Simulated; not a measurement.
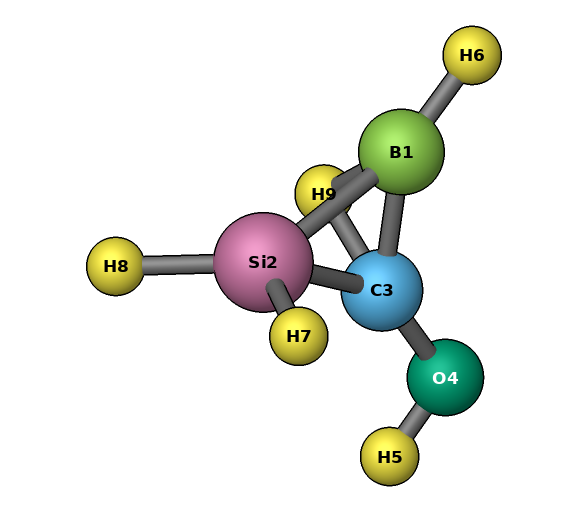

The questions are on Mulliken charges. Computed geometry: PBE-D4/def2-SVP optimisation. No frequency run is at hand to confirm it as a minimum. Level of theory: RKS PBE-D4/def2-SVP.

Question: Which atom carries the highest charge (most positive or least negative)?

Answer: H5 (0.19 e).

Question: And the lowest?

Answer: B1, O4 (−0.16 e).

Give the Mulliken charges atom by atom.

| atom | value (e) |
| --- | --- |
| B1 | −0.16 |
| Si2 | 0.09 |
| C3 | 0.02 |
| O4 | −0.16 |
| H5 | 0.19 |
| H6 | 0.03 |
| H7 | −0.04 |
| H8 | −0.04 |
| H9 | 0.07 |

Mulliken values depend strongly on the basis set and can even reverse the polarity of a bond.

Time and hardware: the run behind this (9 atoms in its input) took 40 s (wall time) on 2 threads of Arm Neoverse V2. The host was shared, and the program was a development build.
